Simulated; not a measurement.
# SbAs: electron bands

A single layer of SbAs with a hexagonal cell, 1.5 Å from its lowest to its highest nuclei, with a = 3.831 Å in the plane. The bands below were taken from a PBE calculation by the program (a plane-wave cutoff of 420 eV and 6 × 6 × 1 k-points). Dots are the computed points. Zero is the top of the valence band.

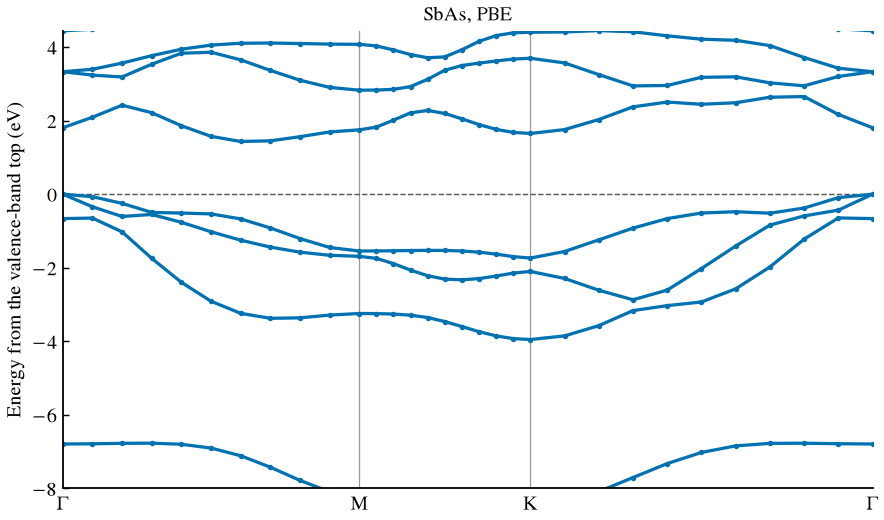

Along this path the valence-band top lies at Γ and the conduction-band bottom between M and Γ (about 40 % of the way from M). That makes an indirect gap of 1.43 eV. Vertical transitions start at 1.81 eV, at Γ. The top valence bands (3 of them) reach down to −4.0 eV. Gaps from PBE tend to fall short of measured ones, often by a third or more. Spin–orbit coupling is left out.

| point | highest filled (eV) | lowest empty (eV) | difference (eV) |
| --- | --- | --- | --- |
| Γ | 0.00 | 1.81 | 1.81 |
| M | −1.55 | 1.75 | 3.29 |
| K | −1.74 | 1.65 | 3.39 |

Cost of the run (SCF and bands, PBE, SbAs, 2 atoms, k-mesh 6×6×1, cutoff 420 eV): 6.1 s of wall time on 4 threads of Arm Neoverse N1, shared host.
